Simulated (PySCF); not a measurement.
Spin–spin coupling calculation of C3H11GaOSi

- system: C3H11GaOSi
- method: KT3/pcseg-1 indirect spin-spin coupling, non-relativistic, gas phase (PySCF 2.14.0)

The geometry comes from this level: GFN2-xTB. It belongs to a series of runs on one base structure; here: KT3/pcseg-1; conv 1e-06; guess huckel.

Figures and captions count atoms from 1; the log counts them from 0 in places.

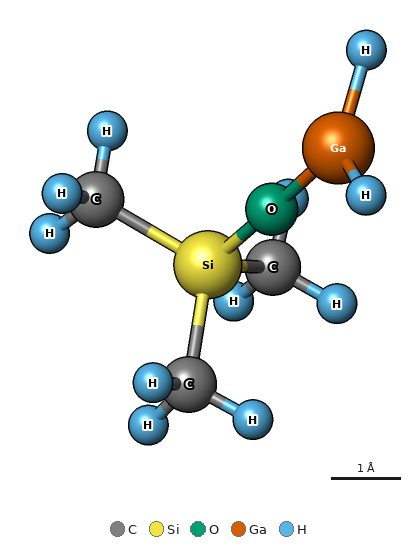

The structure (ball-and-stick view, seen at a tilt). Sticks mark near contacts.

## Results in brief

```tsv
quantity	value
outcome	converged
total energy	−2423.182701 hartree
HOMO	−6.34 eV
LUMO	−1.87 eV
dipole moment	0.19 D
hardware	1 CPU thread, shared host
wall time	32 s
peak memory	0.59 GiB
```

Settings noted for this run: KT3/pcseg-1; conv 1e-06; guess huckel. Spin–orbit coupling is left out, which matters for the heavy atoms.

## The input
```
{"job": {"kind": "j", "xc": "KT3", "basis": "pcseg-1", "scf": {"conv": 1e-06, "guess": "huckel"}}, "charge": 0, "multiplicity": 1}
C     -1.134556     0.565124    -1.380650
Si    -0.261803    -0.170680     0.147442
C     -1.297879     0.070106     1.730872
C      0.187218    -2.004388    -0.122892
O      1.153107     0.662451     0.355909
Ga     2.588684     1.585781     0.573767
H     -2.090494     0.083487    -1.558684
H     -0.529374     0.441045    -2.274486
H     -1.315724     1.628900    -1.255007
H     -0.758953    -0.278037     2.608125
H     -1.536397     1.118162     1.889483
H     -2.231899    -0.479655     1.676471
H     -0.702262    -2.603161    -0.291221
H      0.839303    -2.127370    -0.983124
H      0.704811    -2.414319     0.739721
H      2.447616     3.120591     0.733899
H      3.931602     0.813993     0.593745
```

The first line tells a small driver script what to run in PySCF; the rest is the geometry in Å.

Launch command:
```bash
OMP_NUM_THREADS=1 python <driver script> task.json out
```

## What the program printed
```
final grid: 129144 points
cycle   1  E = -2416.6823525036  dE =  4.362e+00  |g| = 4.522e+00  |ddm| = 8.380e+00
cycle   2  E = -2367.8595190986  dE =  4.882e+01  |g| = 8.838e+00  |ddm| = 1.996e+01
cycle   3  E = -2409.5730553449  dE = -4.171e+01  |g| = 5.360e+00  |ddm| = 2.951e+01
cycle   4  E = -2415.2814184078  dE = -5.708e+00  |g| = 3.901e+00  |ddm| = 2.435e+01
cycle   5  E = -2422.8417052414  dE = -7.560e+00  |g| = 1.135e+00  |ddm| = 7.138e+00
cycle   6  E = -2422.8300730105  dE =  1.163e-02  |g| = 1.199e+00  |ddm| = 2.450e+00
cycle   7  E = -2423.1686786667  dE = -3.386e-01  |g| = 2.509e-01  |ddm| = 1.338e+00
cycle   8  E = -2423.1788599720  dE = -1.018e-02  |g| = 1.134e-01  |ddm| = 2.884e-01
cycle   9  E = -2423.1822360768  dE = -3.376e-03  |g| = 4.367e-02  |ddm| = 1.446e-01
cycle  10  E = -2423.1825066355  dE = -2.706e-04  |g| = 2.659e-02  |ddm| = 7.104e-02
cycle  11  E = -2423.1826982181  dE = -1.916e-04  |g| = 2.837e-03  |ddm| = 3.002e-02
cycle  12  E = -2423.1827006568  dE = -2.439e-06  |g| = 8.827e-04  |ddm| = 5.028e-03
cycle  13  E = -2423.1827008722  dE = -2.154e-07  |g| = 1.427e-04  |ddm| = 1.281e-03
converged SCF energy = -2423.1827008722

Indirect spin-spin couplings (Hz)
  i      j    bonds     total        FC       PSO       DSO        SD
  0 C    1 Si   1    -56.741   -57.508     2.025    -0.115    -1.143
  0 C    2 C    2      5.256     5.395    -0.127    -0.012         -
  0 C    3 C    2      5.800     5.945    -0.133    -0.012         -
  0 C    4 O    2     -2.580    -2.804     0.247    -0.023         -
  0 C    6 H    1    125.382   123.369     1.318     0.695         -
  0 C    7 H    1    128.370   126.384     1.270     0.717         -
  0 C    8 H    1    129.287   127.320     1.250     0.717         -
  0 C    9 H    3      4.019     4.230     0.159    -0.370         -
  0 C   10 H    3     -0.068    -0.081    -0.008     0.021         -
  0 C   11 H    3     -0.546    -0.539     0.016    -0.023         -
  0 C   12 H    3     -0.579    -0.582     0.011    -0.008         -
  0 C   13 H    3     -0.191    -0.196    -0.003     0.008         -
  0 C   14 H    3      4.172     4.383     0.160    -0.371         -
  0 C   15 H    4     -0.452    -0.366     0.030    -0.117         -
  1 Si   2 C    1    -56.791   -57.556     2.025    -0.115    -1.145
  1 Si   3 C    1    -57.378   -58.179     2.043    -0.115    -1.126
  1 Si   4 O    1    -11.445    -6.768    -5.022     0.112     0.233
  1 Si   6 H    2      0.479     0.514     0.143     0.008    -0.186
  1 Si   7 H    2      5.321     5.163     0.305    -0.001    -0.146
  1 Si   8 H    2      5.446     5.288     0.301    -0.001    -0.142
  1 Si   9 H    2      5.388     5.241     0.296    -0.001    -0.147
  1 Si  10 H    2      5.365     5.196     0.310     0.000    -0.141
  1 Si  11 H    2      0.511     0.546     0.143     0.007    -0.185
  1 Si  12 H    2      0.453     0.486     0.145     0.007    -0.185
  1 Si  13 H    2      5.424     5.271     0.298     0.001    -0.145
  1 Si  14 H    2      5.415     5.252     0.306     0.002    -0.144
  1 Si  15 H    3     -1.318    -1.557    -0.028     0.300    -0.033
  1 Si  16 H    3     -2.068    -2.310    -0.038     0.316    -0.037
  2 C    3 C    2      5.717     5.861    -0.132    -0.012         -
  2 C    4 O    2     -2.571    -2.796     0.247    -0.023         -
  2 C    6 H    3     -0.519    -0.521     0.011    -0.008         -
  2 C    7 H    3      4.114     4.325     0.159    -0.370         -
  2 C    8 H    3     -0.166    -0.171    -0.002     0.006         -
  2 C    9 H    1    128.571   126.588     1.265     0.717         -
  2 C   10 H    1    129.252   127.286     1.252     0.715         -
  2 C   11 H    1    125.363   123.352     1.317     0.695         -
  2 C   12 H    3     -0.592    -0.587     0.016    -0.021         -
  2 C   13 H    3      4.085     4.296     0.159    -0.370         -
  2 C   14 H    3     -0.108    -0.118    -0.008     0.019         -
  2 C   15 H    4     -0.433    -0.332     0.033    -0.135         -
  3 C    4 O    2     -3.213    -3.433     0.242    -0.023         -
  3 C    6 H    3     -0.590    -0.583     0.016    -0.023         -
  3 C    7 H    3     -0.107    -0.119    -0.009     0.021         -
  3 C    8 H    3      3.986     4.198     0.159    -0.370         -
  3 C    9 H    3     -0.207    -0.210    -0.003     0.006         -
  3 C   10 H    3      4.062     4.274     0.159    -0.371         -
  3 C   11 H    3     -0.567    -0.570     0.010    -0.007         -
  3 C   12 H    1    124.661   122.629     1.336     0.695         -
  3 C   13 H    1    129.313   127.344     1.254     0.715         -
  3 C   14 H    1    129.106   127.135     1.257     0.714         -
  3 C   15 H    4      0.522     0.836     0.091    -0.404         -
  3 C   16 H    4     -0.445    -0.416     0.021    -0.049         -
  4 O    6 H    3     -4.279    -4.411    -0.027     0.159         -
  4 O    7 H    3      0.074     0.204    -0.025    -0.105         -
  4 O    8 H    3      0.064     0.154     0.025    -0.115         -
  4 O    9 H    3     -0.012     0.127    -0.022    -0.117         -
  4 O   10 H    3      0.140     0.229     0.015    -0.104         -
  4 O   11 H    3     -4.296    -4.426    -0.029     0.159         -
  4 O   12 H    3     -4.526    -4.675    -0.011     0.159         -
  4 O   13 H    3      0.124     0.211     0.027    -0.113         -
  4 O   14 H    3      0.193     0.270     0.027    -0.104         -
  4 O   15 H    2    -12.725   -13.592     0.369     0.498         -
  4 O   16 H    2    -13.958   -14.810     0.366     0.486         -
  6 H    7 H    2    -13.739   -13.650     2.260    -2.349         -
  6 H    8 H    2    -13.670   -13.575     2.261    -2.356         -
  6 H    9 H    4     -0.621    -0.105     0.714    -1.230         -
  6 H   11 H    4      0.703     0.414    -0.369     0.658         -
  6 H   12 H    4      0.755     0.463    -0.375     0.667         -
  6 H   14 H    4     -0.709    -0.192     0.705    -1.221         -
  6 H   15 H    5     -0.540    -0.049     0.420    -0.911         -
  6 H   16 H    5     -0.514     0.337     0.451    -1.302         -
  7 H    8 H    2    -13.694   -13.674     2.215    -2.235         -
  7 H    9 H    4      1.658     2.413     0.842    -1.598         -
  7 H   10 H    4     -0.620    -0.143     0.702    -1.179         -
  7 H   11 H    4     -0.704    -0.189     0.703    -1.219         -
  7 H   13 H    4      0.499     0.074    -0.479     0.903         -
  7 H   14 H    4     -0.618    -0.141     0.702    -1.178         -
  7 H   15 H    5     -0.373     0.044     0.119    -0.537         -
  7 H   16 H    5     -0.765    -0.044     0.125    -0.846         -
  8 H    9 H    4     -0.661    -0.190     0.689    -1.160         -
  8 H   10 H    4      0.479     0.054    -0.472     0.896         -
  8 H   12 H    4     -0.621    -0.106     0.715    -1.230         -
  8 H   13 H    4     -0.652    -0.181     0.690    -1.161         -
  8 H   14 H    4      1.679     2.433     0.845    -1.599         -
  8 H   16 H    5     -1.199     0.001     0.291    -1.491         -
  9 H   10 H    2    -13.697   -13.675     2.214    -2.235         -
  9 H   11 H    2    -13.737   -13.650     2.257    -2.345         -
  9 H   13 H    4     -0.664    -0.191     0.691    -1.164         -
  9 H   14 H    4      0.486     0.068    -0.471     0.889         -
  9 H   15 H    5     -0.437     0.047     0.126    -0.609         -
  9 H   16 H    5     -0.689    -0.035     0.094    -0.748         -
 10 H   11 H    2    -13.644   -13.546     2.262    -2.361         -
 10 H   12 H    4     -0.695    -0.182     0.702    -1.215         -
 10 H   13 H    4      1.666     2.421     0.844    -1.598         -
 10 H   14 H    4     -0.622    -0.144     0.704    -1.182         -
 10 H   16 H    5     -1.142     0.003     0.293    -1.437         -
 11 H   12 H    4      0.750     0.454    -0.381     0.677         -
 11 H   13 H    4     -0.629    -0.114     0.713    -1.229         -
 11 H   15 H    5     -0.556    -0.026     0.427    -0.957         -
 11 H   16 H    5     -0.503     0.311     0.444    -1.258         -
 12 H   13 H    2    -13.607   -13.511     2.262    -2.358         -
 12 H   14 H    2    -13.648   -13.553     2.260    -2.356         -
 12 H   15 H    5     -0.416     0.531     0.457    -1.405         -
 12 H   16 H    5     -0.536    -0.131     0.426    -0.831         -
 13 H   14 H    2    -13.769   -13.740     2.217    -2.247         -
 13 H   15 H    5     -1.283    -0.060     0.287    -1.509         -
 13 H   16 H    5      0.159     0.037    -0.104     0.226         -
 14 H   15 H    5     -1.297    -0.062     0.302    -1.537         -
 14 H   16 H    5      0.161     0.030    -0.100     0.231         -
 15 H   16 H    2     76.335    82.191     0.540    -6.396         -
```

Hardware: one thread of Intel Xeon Platinum 8488C. The machine was shared with other jobs.
